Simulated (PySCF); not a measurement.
Property calculation of BSiH$_{5}$SO

BSiH$_{5}$SO, computed with HF/aug-cc-pVDZ, RHF (PySCF 2.14.0).

The run did not end well. The geometry comes from this level: PBE0-D4/def2-TZVP.

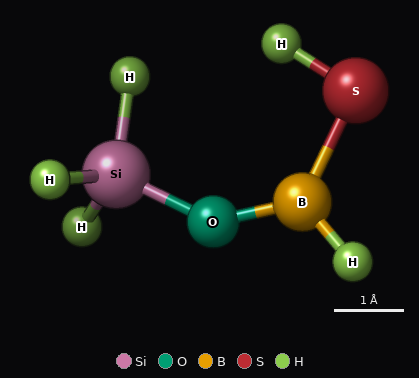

**Figure 1.** The input geometry (ball-and-stick view, seen at a tilt).

### Input (job.py)
```python
import numpy
from pyscf import gto, scf, lo

system = gto.M(
    atom='''
Si    -1.069100     0.757000     0.432800
O     -0.404200    -0.733600     0.218200
B      0.708000    -1.344600    -0.237300
S      2.161400    -0.516500    -0.921100
H     -1.264100     0.969400     1.885600
H     -0.187200     1.824700    -0.110500
H     -2.368900     0.781400    -0.276000
H      0.775700    -2.538400    -0.201900
H      1.736700     0.754300    -0.806900
''',
    spin=0,
    max_memory=40,
    basis='aug-cc-pvdz',
    verbose=3,
)

myscf = scf.RHF(system)
myscf.max_cycle = 60
myscf.conv_tol = 1e-08
myscf.direct_scf_tol = 1e-06
myscf.kernel()

e_tot = myscf.e_tot
print('Final energy', e_tot)
dip = myscf.dip_moment()
pop, q = myscf.mulliken_pop()
quad = myscf.quad_moment()
occ = myscf.mo_coeff[:, myscf.mo_occ > 0]
iaos = lo.vec_lowdin(lo.iao.iao(system, occ), myscf.get_ovlp())
c = iaos.T @ myscf.get_ovlp() @ occ
pop_iao, q_iao = scf.hf.mulliken_pop(lo.iao.reference_mol(system), (c * myscf.mo_occ[myscf.mo_occ > 0]) @ c.T, numpy.eye(c.shape[0]), verbose=0)
print('IAO charges', numpy.round(q_iao, 4))
```

Command:
```bash
OMP_NUM_THREADS=1 python job.py
```

### What the run reported

| quantity | value |
| --- | --- |
| outcome | stopped at the time limit |
| basis functions | 145 |
| hardware | 1 thread of Intel Xeon @ 2.50GHz (Skylake/Cascade Lake), 189 GiB of memory available, shared host |
| wall time | 4 min |
| peak memory | 0.11 GiB |

### What went wrong

The run was cut off by its time limit, so the output is incomplete.
